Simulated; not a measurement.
# Electrostatic potential of N/Co(0001)

A slab of N/Co(0001) between vacuum on both sides (PBE, 12 × 12 k-points in the plane). The curve is the electrostatic potential energy of an electron, averaged over planes parallel to the surface; zero is the Fermi level.

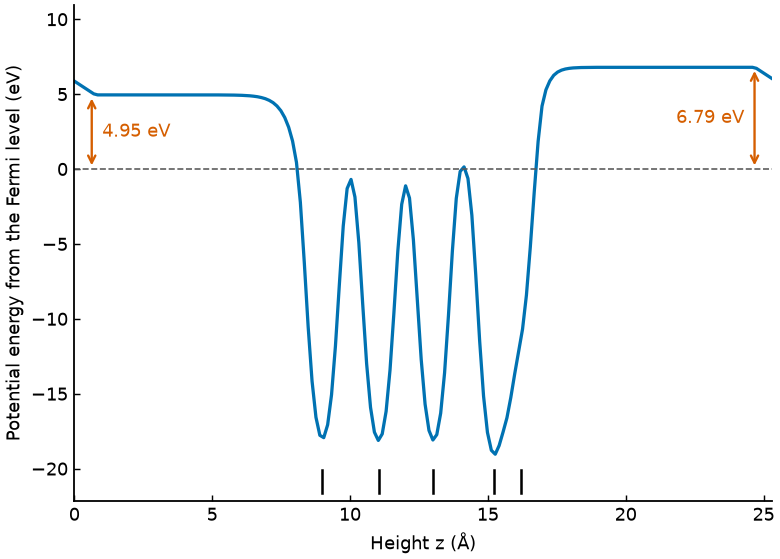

Away from the slab the potential is flat, and its height above the Fermi level is the work function: 6.79 eV on the upper face and 4.95 eV on the lower one. The difference of 1.84 eV is the step that the slab's dipole makes between its two sides. The kink at the cell's edge is the counter-step of the dipole correction. The ticks at the foot mark the five atomic layers, the adsorbate among them, 7.2 Å from the first to the last. There is one N atom to 5.5 Å² of surface. N sits on the upper face alone, in fcc hollows; whether it would rather sit elsewhere isn't told here. The lower face is bare. Near the atoms the curve depends on how their cores are smoothed; only its flat parts count here. With so few layers the work function can still change by about a tenth of an eV as the slab grows.

Unless a measurement is named, the values are calculated.

The run (relaxation of atoms, PBE, spin-polarised, Co4N, 5 atoms, k-mesh 12×12×1, cutoff 420 eV) took 71 s on 4 threads of Arm Neoverse V1, shared host.
